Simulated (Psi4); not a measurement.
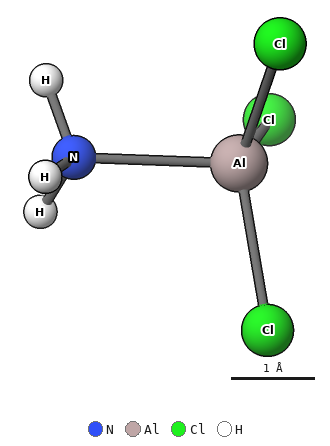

Figure 1. The structure (ball-and-stick view, seen at a tilt). Sticks mark near contacts.

**Single-point calculation, with input and output: AlNH₃Cl₃**

The run: single-point calculation of AlNH₃Cl₃. Method and program: PBE0/aug-cc-pVDZ, RKS (Psi4 1.11).

The geometry comes from this level: PBE0-D4/def2-TZVP.

## Input file (job.py)
```python
import psi4

psi4.set_memory('1600 MB')
psi4.set_num_threads(1)
psi4.core.set_output_file('alcl3h3n.out', False)

molecule = psi4.geometry("""
0 1
N     -0.688700    -0.243700     0.686900
Al     0.690200     0.222000    -0.679800
Cl     2.132400    -1.278300    -0.324300
Cl    -0.431600     0.046500    -2.459600
Cl     1.204500     2.180300    -0.081700
H     -0.296800    -0.203400     1.623800
H     -1.472100     0.402400     0.644500
H     -1.045700    -1.183000     0.534400
symmetry c1
""")

psi4.set_options(dict(basis='aug-cc-pVDZ', scf_type='df', guess='huckel'))

e = psi4.energy('PBE0', molecule=molecule)
print('E =', round(e, 9))
```

Run on 1 thread of Intel Xeon @ 2.90GHz (Ice Lake), 64 GiB of memory available, shared host.

Run as:
```bash
python job.py
```

## What the program printed
```
=> Loading Basis Set <=

    Name: AUG-CC-PVDZ
    Role: ORBITAL
    Keyword: BASIS

         ---------------------------------------------------------
                                   SCF
                              RKS Reference
                        1 Threads,   1525 MiB Core
         ---------------------------------------------------------

  ==> Geometry <==

    Molecular point group: c1
    Full point group: C1

    Geometry (in Angstrom), charge = 0, multiplicity = 1:

       Center              X                  Y                   Z               Mass
    ------------   -----------------  -----------------  -----------------  -----------------
         N           -1.412182392870    -0.477079391247     1.399425291950    14.003074004430
         AL          -0.033282392870    -0.011379391247     0.032725291950    26.981538530000
         CL           1.408917607130    -1.511679391247     0.388225291950    34.968852682000
         CL          -1.155082392870    -0.186879391247    -1.747074708050    34.968852682000
         CL           0.481017607130     1.946920608753     0.630825291950    34.968852682000
         H           -1.020282392870    -0.436779391247     2.336325291950     1.007825032230
         H           -2.195582392870     0.169020608753     1.357025291950     1.007825032230
         H           -1.769182392870    -1.416379391247     1.246925291950     1.007825032230

  Running in c1 symmetry.

  Rotational constants: A =      0.05337  B =      0.05335  C =      0.03719 [cm^-1]
  Rotational constants: A =   1599.96001  B =   1599.24391  C =   1114.88897 [MHz]
  Nuclear repulsion =  420.704226816313280

  Charge       = 0
  Multiplicity = 1
  Electrons    = 74
  Nalpha       = 37
  Nbeta        = 37

  ==> Algorithm <==

  SCF Algorithm Type is DF.
  DIIS enabled.
  MOM disabled.
  Fractional occupation disabled.
  Guess Type is HUCKEL.
  Energy threshold   = 1.00e-06
  Density threshold  = 1.00e-06
  Integral threshold = 1.00e-12

  ==> Primary Basis <==

  Basis Set: AUG-CC-PVDZ
    Blend: AUG-CC-PVDZ
    Number of shells: 68
    Number of basis functions: 158
    Number of Cartesian functions: 168
    Spherical Harmonics?: true
    Max angular momentum: 2

  ==> DFT Potential <==

   => LibXC <=

    Version 7.1.2

   => Composite Functional: PBE0 <=

    PBE0 Hyb-GGA Exchange-Correlation Functional

    Deriv               =              1
    GGA                 =           TRUE
    Meta                =          FALSE

    Exchange Hybrid     =           TRUE
    MP2 Hybrid          =          FALSE

   => Exchange Functionals <=

    0.7500   Perdew, Burke & Ernzerhof

   => Exact (HF) Exchange <=

    0.2500               HF

   => Correlation Functionals <=

    1.0000   Perdew, Burke & Ernzerhof

   => LibXC Density Thresholds  <==

    XC_HYB_GGA_XC_PBEH:  1.00E-15

   => Molecular Quadrature <=

    Radial Scheme          =       TREUTLER
    Pruning Scheme         =           NONE
    Nuclear Scheme         =       TREUTLER

    Blocking Scheme        =         OCTREE
    BS radius alpha        =              1
    Pruning alpha          =              1
    Radial Points          =             75
    Spherical Points       =            302
    Total Points           =         173736
    Total Blocks           =           1405
    Max Points             =            255
    Max Functions          =            158
    Weights Tolerance      =       1.00E-15

   => Loading Basis Set <=

    Name: (AUG-CC-PVDZ AUX)
    Role: JKFIT
    Keyword: DF_BASIS_SCF

  ==> Integral Setup <==

  DFHelper Memory: AOs need 0.137 GiB; user supplied 0.410 GiB.
  SCF_SUBTYPE=INCORE selected. In-core MEM_DF algorithm will be used.
  Using in-core AOs.

  ==> MemDFJK: Density-Fitted J/K Matrices <==

    J tasked:                   Yes
    K tasked:                   Yes
    wK tasked:                   No
    Memory [MiB]:               419
    Algorithm:                 Core
    Schwarz Cutoff:           1E-12
    Mask sparsity (%):       0.0000
    Fitting Condition:        1E-10

   => Auxiliary Basis Set <=

  Basis Set: (AUG-CC-PVDZ AUX)
    Blend: AUG-CC-PVDZ-JKFIT
    Number of shells: 224
    Number of basis functions: 694
    Number of Cartesian functions: 806
    Spherical Harmonics?: true
    Max angular momentum: 3

  Cached 100.0% of DFT collocation blocks in 0.708 [GiB].

  Minimum eigenvalue in the overlap matrix is 3.1922528366E-04.
  Reciprocal condition number of the overlap matrix is 3.0514069036E-05.
    Using symmetric orthogonalization.

  ==> Pre-Iterations <==

   -------------------------------------------------------
    Irrep   Nso     Nmo     Nalpha   Nbeta   Ndocc  Nsocc
   -------------------------------------------------------
     A        158     158      37      37      37       0
   -------------------------------------------------------
    Total     158     158      37      37      37       0
   -------------------------------------------------------

  ==> Iterations <==

                           Total Energy        Delta E     RMS |[F,P]|

   @DF-RKS iter   1: -1678.36087793166121   -1.67836e+03   1.08801e-02 ADIIS/DIIS
   @DF-RKS iter   2: -1678.83058414149559   -4.69706e-01   5.52663e-03 ADIIS/DIIS
   @DF-RKS iter   3: -1679.04651112416923   -2.15927e-01   3.95629e-03 ADIIS/DIIS
   @DF-RKS iter   4: -1679.25043430933647   -2.03923e-01   3.26321e-04 ADIIS/DIIS
   @DF-RKS iter   5: -1679.25144998890482   -1.01568e-03   1.53457e-04 ADIIS/DIIS
   @DF-RKS iter   6: -1679.25173574731843   -2.85758e-04   3.57291e-05 DIIS
   @DF-RKS iter   7: -1679.25175137922247   -1.56319e-05   6.13458e-06 DIIS
   @DF-RKS iter   8: -1679.25175189987340   -5.20651e-07   7.43989e-07 DIIS
  Energy and wave function converged.

  ==> Post-Iterations <==

   Electrons on quadrature grid:
      Ntotal   =   74.0000106104 ; deviation = 1.061e-05

    Orbital Energies [Eh]
    ---------------------

    Doubly Occupied:

       1A   -101.694930     2A   -101.694911     3A   -101.694888
       4A    -56.239416     5A    -14.498771     6A     -9.511892
       7A     -9.511868     8A     -9.511846     9A     -7.242824
      10A     -7.242807    11A     -7.242796    12A     -7.238851
      13A     -7.238831    14A     -7.238805    15A     -7.238556
      16A     -7.238534    17A     -7.238506    18A     -4.244832
      19A     -2.775561    20A     -2.774760    21A     -2.774757
      22A     -1.004049    23A     -0.834633    24A     -0.818767
      25A     -0.818733    26A     -0.594817    27A     -0.594800
      28A     -0.504359    29A     -0.420078    30A     -0.386918
      31A     -0.386887    32A     -0.339438    33A     -0.339066
      34A     -0.339058    35A     -0.329100    36A     -0.329074
      37A     -0.314802

    Virtual:

      38A     -0.044160    39A      0.006753    40A      0.006755
      41A      0.006974    42A      0.033557    43A      0.033559
      44A      0.037482    45A      0.049264    46A      0.070418
      47A      0.072525    48A      0.072546    49A      0.076292
      50A      0.081702    51A      0.081732    52A      0.110531
      53A      0.111673    54A      0.111687    55A      0.115269
      56A      0.115270    57A      0.126179    58A      0.126185
      59A      0.135819    60A      0.135829    61A      0.137981
      62A      0.138018    63A      0.144564    64A      0.161139
      65A      0.161200    66A      0.179196    67A      0.213605
      68A      0.227141    69A      0.227174    70A      0.269762
      71A      0.269774    72A      0.301286    73A      0.301300
      74A      0.312628    75A      0.319086    76A      0.319089
      77A      0.321872    78A      0.335662    79A      0.335695
      80A      0.352076    81A      0.362484    82A      0.375617
      83A      0.375635    84A      0.402193    85A      0.402225
      86A      0.414948    87A      0.430521    88A      0.450763
      89A      0.450769    90A      0.458274    91A      0.476000
      92A      0.476061    93A      0.476148    94A      0.505014
      95A      0.522973    96A      0.522985    97A      0.547394
      98A      0.563561    99A      0.563604   100A      0.631912
     101A      0.633772   102A      0.633827   103A      0.667523
     104A      0.667568   105A      0.723092   106A      0.749099
     107A      0.749124   108A      0.787309   109A      0.797841
     110A      0.797864   111A      0.848360   112A      0.848428
     113A      0.850481   114A      0.932907   115A      0.932969
     116A      0.949577   117A      0.975833   118A      0.989800
     119A      0.989848   120A      1.018544   121A      1.068046
     122A      1.068070   123A      1.206468   124A      1.216186
     125A      1.216278   126A      1.222136   127A      1.231396
     128A      1.231554   129A      1.269426   130A      1.269429
     131A      1.277428   132A      1.282897   133A      1.282935
     134A      1.302539   135A      1.302651   136A      1.336375
     137A      1.346070   138A      1.458264   139A      1.475621
     140A      1.475710   141A      1.542553   142A      1.609525
     143A      1.698118   144A      1.698172   145A      1.848034
     146A      1.868978   147A      1.869013   148A      2.034105
     149A      2.034132   150A      2.061768   151A      2.081055
     152A      2.081069   153A      2.418654   154A      2.517152
     155A      2.517170   156A      2.734674   157A      3.123835
     158A      3.123840

    Final Occupation by Irrep:
              A
    DOCC [    37 ]
    NA   [    37 ]
    NB   [    37 ]

  @DF-RKS Final Energy: -1679.25175189987340

   => Energetics <=

    Nuclear Repulsion Energy =            420.7042268163132803
    One-Electron Energy =               -3159.7192993449207279
    Two-Electron Energy =                1143.5886460696870017
    DFT Exchange-Correlation Energy =     -83.8253254409527671
    Empirical Dispersion Energy =           0.0000000000000000
    VV10 Nonlocal Energy =                  0.0000000000000000
    Total Energy =                      -1679.2517518998733976

Computation Completed

Properties will be evaluated at   0.000000,   0.000000,   0.000000 [a0]

Properties computed using the SCF density matrix

 Multipole Moments:

 ------------------------------------------------------------------------------------
     Multipole            Electronic (a.u.)      Nuclear  (a.u.)        Total (a.u.)
 ------------------------------------------------------------------------------------

 L = 1.  Multiply by 2.5417464519 to convert [e a0] to [Debye]
 Dipole X            :          3.6283558           -5.3110697           -1.6827140
 Dipole Y            :          1.2254557           -1.7942476           -0.5687919
 Dipole Z            :         -3.5964823            5.2634005            1.6669182
 Magnitude           :                                                    2.4359119

 ------------------------------------------------------------------------------------

	total time  =         21 seconds =       0.35 minutes
```

## Standard output
```
E = -1679.2517519
```

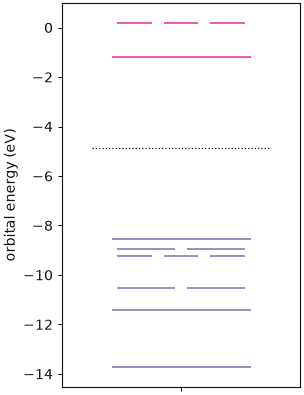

Figure 2. Orbital energies near the frontier; the dotted line parts filled from empty levels, and levels within 0.02 eV of each other stand side by side. Highest filled −8.57 eV, lowest empty −1.20 eV, 7.37 eV apart.

## Results in brief

| quantity | value |
| --- | --- |
| outcome | converged |
| total energy | −1679.251752 hartree |
| basis functions | 158 |
| HOMO | −8.57 eV |
| LUMO | −1.20 eV |
| dipole moment | 6.19 D |
| wall time | 24 s |
| peak memory | 1.1 GiB |
